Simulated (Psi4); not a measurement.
**Si2 (disilicon) at UB3LYP/pcseg-4 (density fitting, sweep point 5)**

What is the vertical ionisation energy of Si2 (disilicon) at UB3LYP/pcseg-4 (density fitting, sweep point 5)? 

Program for the calculation: Psi4 1.11.

### 1 The structure to begin with

The species is Si2 (2 atoms), meant as a triplet with charge 0. As SMILES, `[Si]=[Si]`. Geometry: relaxed at GFN2-xTB.

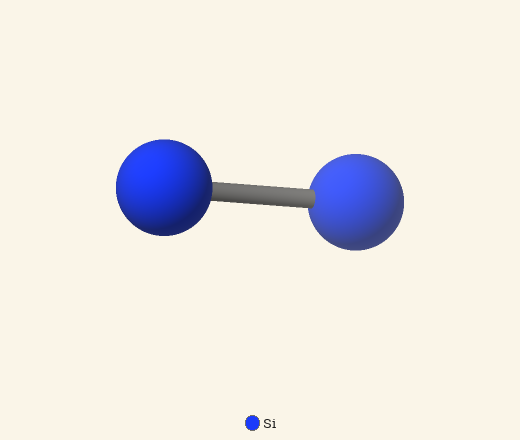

The structure, seen from a chosen angle (silicon blue).

### 2 The energy at UB3LYP/pcseg-4 (density fitting, sweep point 5)

Input file input.dat:

```
memory 1600 MB

molecule geom {
  0 3
  Si     0.000000     0.000000     0.000000
  Si     0.000000     0.000000     2.174210
  units angstrom
  symmetry c1
}

set basis pcseg-4
set reference uks
set puream true
set scf_type df
set dft_radial_points 99
set dft_spherical_points 590
set maxiter 100

energy_value, wavefunction = energy("b3lyp", return_wfn=True)
```

On the command line:

```bash
psi4 -i input.dat -o output.dat -n 1
```

output.dat:

```text
Psi4 1.11 release

   => Loading Basis Set <=

    Name: PCSEG-4
    Role: ORBITAL
    Keyword: BASIS

         ---------------------------------------------------------
                                   SCF
                              UKS Reference
                        1 Threads,   1525 MiB Core
         ---------------------------------------------------------

  ==> Geometry <==

    Molecular point group: c1
    Full point group: D_inf_h

    Geometry (in Angstrom), charge = 0, multiplicity = 3:

       Center              X                  Y                   Z               Mass
    ------------   -----------------  -----------------  -----------------  -----------------
         SI           0.000000000000     0.000000000000    -1.087105000000    27.976926534650
         SI           0.000000000000     0.000000000000     1.087105000000    27.976926534650

  Running in c1 symmetry.

  Rotational constants: A = ************  B =      0.25493  C =      0.25493 [cm^-1]
  Rotational constants: A = ************  B =   7642.65429  C =   7642.65429 [MHz]
  Nuclear repulsion =   47.704100933819646

  Charge       = 0
  Multiplicity = 3
  Electrons    = 28
  Nalpha       = 15
  Nbeta        = 13

  ==> Algorithm <==

  SCF Algorithm Type is DF.
  DIIS enabled.
  MOM disabled.
  Fractional occupation disabled.
  Guess Type is SAD.
  Energy threshold   = 1.00e-06
  Density threshold  = 1.00e-06
  Integral threshold = 1.00e-12

  ==> Primary Basis <==

  Basis Set: PCSEG-4
    Blend: PCSEG-4
    Number of shells: 50
    Number of basis functions: 210
    Number of Cartesian functions: 284
    Spherical Harmonics?: true
    Max angular momentum: 5

  ==> DFT Potential <==

   => LibXC <=

    Version 7.1.2

   => Composite Functional: B3LYP <=

    B3LYP Hyb-GGA Exchange-Correlation Functional

    Deriv               =              1
    GGA                 =           TRUE
    Meta                =          FALSE

    Exchange Hybrid     =           TRUE
    MP2 Hybrid          =          FALSE

   => Exchange Functionals <=

    0.0800   Slater exchange
    0.7200         Becke 88

   => Exact (HF) Exchange <=

    0.2000               HF

   => Correlation Functionals <=

    0.1900   Vosko, Wilk & Nusair (VWN5_RPA)
    0.8100   Lee, Yang & Parr

   => LibXC Density Thresholds  <==

    XC_HYB_GGA_XC_B3LYP:  1.00E-15

   => Molecular Quadrature <=

    Radial Scheme          =       TREUTLER
    Pruning Scheme         =           NONE
    Nuclear Scheme         =       TREUTLER

    Blocking Scheme        =         OCTREE
    BS radius alpha        =              1
    Pruning alpha          =              1
    Radial Points          =             99
    Spherical Points       =            590
    Total Points           =         113104
    Total Blocks           =            996
    Max Points             =            253
    Max Functions          =            204
    Weights Tolerance      =       1.00E-15

   => Loading Basis Set <=

    Name: (PCSEG-4 AUX)
    Role: JKFIT
    Keyword: DF_BASIS_SCF

  ==> Integral Setup <==

  DFHelper Memory: AOs need 0.132 GiB; user supplied 0.596 GiB.
  SCF_SUBTYPE=INCORE selected. In-core MEM_DF algorithm will be used.
  Using in-core AOs.

  ==> MemDFJK: Density-Fitted J/K Matrices <==

    J tasked:                   Yes
    K tasked:                   Yes
    wK tasked:                   No
    Memory [MiB]:               610
    Algorithm:                 Core
    Schwarz Cutoff:           1E-12
    Mask sparsity (%):       1.2018
    Fitting Condition:        1E-10

   => Auxiliary Basis Set <=

  Basis Set: (PCSEG-4 AUX)
    Blend: CC-PV5Z-JKFIT
    Number of shells: 86
    Number of basis functions: 362
    Number of Cartesian functions: 510
    Spherical Harmonics?: true
    Max angular momentum: 6

  Cached 100.0% of DFT collocation blocks in 0.521 [GiB].

  Minimum eigenvalue in the overlap matrix is 8.8217602822E-05.
  Reciprocal condition number of the overlap matrix is 1.4578841814E-05.
    Using symmetric orthogonalization.

  ==> Pre-Iterations <==

  SCF Guess: Superposition of Atomic Densities via on-the-fly atomic UHF (no occupation information).

   -------------------------
    Irrep   Nso     Nmo
   -------------------------
     A        210     210
   -------------------------
    Total     210     210
   -------------------------

  ==> Iterations <==

                           Total Energy        Delta E     RMS |[F,P]|

   @DF-UKS iter SAD:  -578.44073381768180   -5.78441e+02   0.00000e+00
   @DF-UKS iter   1:  -578.82523969223769   -3.84506e-01   2.00694e-03 ADIIS/DIIS
   @DF-UKS iter   2:  -578.83579432018814   -1.05546e-02   1.81935e-03 ADIIS/DIIS
   @DF-UKS iter   3:  -578.91825484621518   -8.24605e-02   1.69529e-04 ADIIS/DIIS
   @DF-UKS iter   4:  -578.91877787211729   -5.23026e-04   3.30586e-05 DIIS
   @DF-UKS iter   5:  -578.91880496507883   -2.70930e-05   4.09399e-06 DIIS
   @DF-UKS iter   6:  -578.91880607482778   -1.10975e-06   5.95419e-07 DIIS
   @DF-UKS iter   7:  -578.91880609819646   -2.33687e-08   9.52225e-08 DIIS
  Energy and wave function converged.

  ==> Post-Iterations <==

   Electrons on quadrature grid:
      Nalpha   =   14.9999999882 ; deviation = -1.180e-08
      Nbeta    =   12.9999999895 ; deviation = -1.052e-08
      Ntotal   =   27.9999999777 ; deviation = -2.232e-08

   @Spin Contamination Metric:   5.507584350E-03
   @S^2 Expected:                2.000000000E+00
   @S^2 Observed:                2.005507584E+00
   @S   Expected:                1.000000000E+00
   @S   Observed:                1.000000000E+00

    Orbital Energies [Eh]
    ---------------------

    Alpha Occupied:

       1A    -66.124073     2A    -66.124073     3A     -5.300997
       4A     -5.300734     5A     -3.661282     6A     -3.661147
       7A     -3.660156     8A     -3.658724     9A     -3.655091
      10A     -3.654959    11A     -0.546226    12A     -0.384574
      13A     -0.246930    14A     -0.237288    15A     -0.214276

    Alpha Virtual:

      16A     -0.088635    17A     -0.072272    18A      0.006701
      19A      0.035285    20A      0.039542    21A      0.043537
      22A      0.048454    23A      0.075193    24A      0.078248
      25A      0.078758    26A      0.117920    27A      0.118306
      28A      0.138582    29A      0.151864    30A      0.163586
      31A      0.215583    32A      0.222477    33A      0.222875
      34A      0.301553    35A      0.305959    36A      0.312541
      37A      0.325017    38A      0.335792    39A      0.369061
      40A      0.376520    41A      0.378081    42A      0.473051
      43A      0.512311    44A      0.548860    45A      0.562535
      46A      0.595167    47A      0.596111    48A      0.633880
      49A      0.661942    50A      0.662225    51A      0.703772
      52A      0.703979    53A      0.705877    54A      0.705974
      55A      0.734159    56A      0.745234    57A      0.747294
      58A      0.825936    59A      0.826011    60A      0.887350
      61A      0.932439    62A      0.947632    63A      0.998674
      64A      1.014486    65A      1.014756    66A      1.078179
      67A      1.092309    68A      1.094200    69A      1.104811
      70A      1.107847    71A      1.283556    72A      1.295473
      73A      1.357271    74A      1.419357    75A      1.754762
      76A      1.755305    77A      1.765812    78A      1.766269
      79A      1.785303    80A      1.792080    81A      1.806395
      82A      1.844213    83A      1.844323    84A      1.848423
      85A      1.850015    86A      1.879648    87A      1.879668
      88A      1.950671    89A      1.952328    90A      1.952344
      91A      1.953164    92A      1.967232    93A      1.969914
      94A      2.117542    95A      2.117634    96A      2.198903
      97A      2.239740    98A      2.339829    99A      2.339875
     100A      2.349114   101A      2.372264   102A      2.374464
     103A      2.391923   104A      2.399923   105A      2.399967
     106A      2.417977   107A      2.420649   108A      2.557927
     109A      2.571015   110A      2.585520   111A      2.586418
     112A      2.606543   113A      2.651075   114A      2.665016
     115A      2.959396   116A      3.090607   117A      3.106433
     118A      3.192076   119A      3.620066   120A      3.634695
     121A      3.682239   122A      3.696776   123A      3.866086
     124A      4.071004   125A      4.071529   126A      4.086611
     127A      4.086663   128A      4.224104   129A      4.224118
     130A      4.246681   131A      4.251108   132A      4.267424
     133A      4.291677   134A      4.291679   135A      4.305069
     136A      4.305072   137A      4.361368   138A      4.361379
     139A      4.520578   140A      4.592085   141A      4.592123
     142A      5.000809   143A      5.000899   144A      5.032366
     145A      5.032393   146A      5.135789   147A      5.136010
     148A      5.167362   149A      5.179816   150A      5.220389
     151A      5.232526   152A      5.412811   153A      5.444076
     154A      5.459862   155A      5.723673   156A      5.727076
     157A      6.430234   158A      6.430249   159A      6.456103
     160A      6.456111   161A      6.485760   162A      6.485769
     163A      6.518825   164A      6.518877   165A      6.572504
     166A      6.572519   167A      6.690500   168A      6.818212
     169A      6.818669   170A      6.865173   171A      6.877095
     172A      6.961742   173A      6.971204   174A      7.418557
     175A      8.950468   176A      8.950474   177A      8.963761
     178A      8.963981   179A      8.975095   180A      8.975099
     181A      9.027517   182A      9.027518   183A      9.040469
     184A      9.044097   185A      9.047671   186A      9.307874
     187A      9.315224   188A      9.608990   189A     15.295028
     190A     15.295040   191A     15.331898   192A     15.331915
     193A     15.357231   194A     15.363252   195A     15.515856
     196A     15.521952   197A     15.711957   198A     15.806290
     199A     18.149562   200A     22.042634   201A     55.386664
     202A     55.386677   203A     55.409532   204A     55.409548
     205A     55.421491   206A     55.425255   207A     55.525897
     208A     55.529676   209A     55.696646   210A     55.724696

    Beta Occupied:

       1A    -66.120353     2A    -66.120352     3A     -5.296995
       4A     -5.296781     5A     -3.654274     6A     -3.654150
       7A     -3.652998     8A     -3.652873     9A     -3.651324
      10A     -3.649964    11A     -0.497866    12A     -0.340750
      13A     -0.204353

    Beta Virtual:

      14A     -0.152099    15A     -0.147009    16A     -0.061678
      17A     -0.050498    18A      0.014348    19A      0.044201
      20A      0.046692    21A      0.047111    22A      0.054659
      23A      0.078814    24A      0.081126    25A      0.104426
      26A      0.133618    27A      0.135629    28A      0.166876
      29A      0.170485    30A      0.175072    31A      0.234377
      32A      0.235623    33A      0.236293    34A      0.315940
      35A      0.317878    36A      0.321223    37A      0.339829
      38A      0.342664    39A      0.385611    40A      0.386482
      41A      0.391943    42A      0.487244    43A      0.533848
      44A      0.578208    45A      0.582080    46A      0.611546
      47A      0.613268    48A      0.651430    49A      0.674754
      50A      0.675972    51A      0.722711    52A      0.723192
      53A      0.729297    54A      0.730931    55A      0.758040
      56A      0.760988    57A      0.763429    58A      0.840919
      59A      0.841243    60A      0.913352    61A      0.967808
      62A      0.969158    63A      1.023744    64A      1.036657
      65A      1.037976    66A      1.099202    67A      1.100310
      68A      1.112760    69A      1.113214    70A      1.126620
      71A      1.312169    72A      1.312632    73A      1.384751
      74A      1.439346    75A      1.774461    76A      1.775239
      77A      1.795159    78A      1.795441    79A      1.813870
      80A      1.816180    81A      1.816307    82A      1.852477
      83A      1.853188    84A      1.870747    85A      1.872092
      86A      1.897082    87A      1.897195    88A      1.969866
      89A      1.969963    90A      1.976298    91A      1.976729
      92A      1.992293    93A      1.995982    94A      2.141883
      95A      2.142183    96A      2.207420    97A      2.253078
      98A      2.354619    99A      2.354753   100A      2.378341
     101A      2.398026   102A      2.398840   103A      2.415334
     104A      2.415432   105A      2.424348   106A      2.441709
     107A      2.442974   108A      2.590455   109A      2.591293
     110A      2.614909   111A      2.615910   112A      2.633034
     113A      2.689714   114A      2.690274   115A      2.989596
     116A      3.127803   117A      3.129896   118A      3.214342
     119A      3.637984   120A      3.639092   121A      3.700698
     122A      3.701839   123A      3.886375   124A      4.106461
     125A      4.107439   126A      4.118971   127A      4.119125
     128A      4.249564   129A      4.249624   130A      4.281955
     131A      4.292019   132A      4.294948   133A      4.309071
     134A      4.309091   135A      4.322466   136A      4.322486
     137A      4.386157   138A      4.386219   139A      4.548811
     140A      4.621615   141A      4.621788   142A      5.023039
     143A      5.023690   144A      5.040225   145A      5.040690
     146A      5.152113   147A      5.152888   148A      5.187016
     149A      5.187089   150A      5.247543   151A      5.247623
     152A      5.429396   153A      5.473517   154A      5.475553
     155A      5.736357   156A      5.751370   157A      6.440301
     158A      6.440314   159A      6.461623   160A      6.461627
     161A      6.491216   162A      6.491221   163A      6.532057
     164A      6.532106   165A      6.582503   166A      6.582511
     167A      6.707514   168A      6.832108   169A      6.832293
     170A      6.885970   171A      6.888425   172A      6.981389
     173A      6.984381   174A      7.437305   175A      8.952623
     176A      8.952653   177A      8.967366   178A      8.967492
     179A      8.977260   180A      8.977285   181A      9.031336
     182A      9.031516   183A      9.046459   184A      9.048538
     185A      9.050268   186A      9.317373   187A      9.320752
     188A      9.618471   189A     15.298898   190A     15.299067
     191A     15.335755   192A     15.335920   193A     15.365730
     194A     15.367787   195A     15.524383   196A     15.526490
     197A     15.719055   198A     15.812802   199A     18.162542
     200A     22.056617   201A     55.391533   202A     55.391564
     203A     55.414398   204A     55.414429   205A     55.431186
     206A     55.431360   207A     55.535583   208A     55.535765
     209A     55.705490   210A     55.733547

    Final Occupation by Irrep:
              A
    DOCC [    13 ]
    SOCC [     2 ]
    NA   [    15 ]
    NB   [    13 ]

  @DF-UKS Final Energy:  -578.91880609819646

   => Energetics <=

    Nuclear Repulsion Energy =             47.7041009338196460
    One-Electron Energy =                -897.0678121052150118
    Two-Electron Energy =                 304.0604957793743779
    DFT Exchange-Correlation Energy =     -33.6155907061754178
    Empirical Dispersion Energy =           0.0000000000000000
    VV10 Nonlocal Energy =                  0.0000000000000000
    Total Energy =                       -578.9188060981964554

  UHF NO Occupations:
  HONO-2 :   13  A 1.9984535
  HONO-1 :   14  A 1.0000000
  HONO-0 :   15  A 1.0000000
  LUNO+0 :   16  A 0.0015465
  LUNO+1 :   17  A 0.0009318
  LUNO+2 :   18  A 0.0002753
  LUNO+3 :   19  A 0.0000005

Computation Completed

Properties will be evaluated at   0.000000,   0.000000,   0.000000 [a0]

Properties computed using the SCF density matrix

 Multipole Moments:

 ------------------------------------------------------------------------------------
     Multipole            Electronic (a.u.)      Nuclear  (a.u.)        Total (a.u.)
 ------------------------------------------------------------------------------------

 L = 1.  Multiply by 2.5417464519 to convert [e a0] to [Debye]
 Dipole X            :          0.0000000            0.0000000            0.0000000
 Dipole Y            :          0.0000000            0.0000000            0.0000000
 Dipole Z            :          0.0000000            0.0000000            0.0000000
 Magnitude           :                                                    0.0000000

 ------------------------------------------------------------------------------------

	total time  =         11 seconds =       0.18 minutes

    Psi4 run time: 0:00:10.61
```

Run time: 12 s. Hardware: 1 thread of Intel Xeon 6975P-C (Granite Rapids), shared host; peak memory 1 GiB.

(Continued in part 2 of 2.)
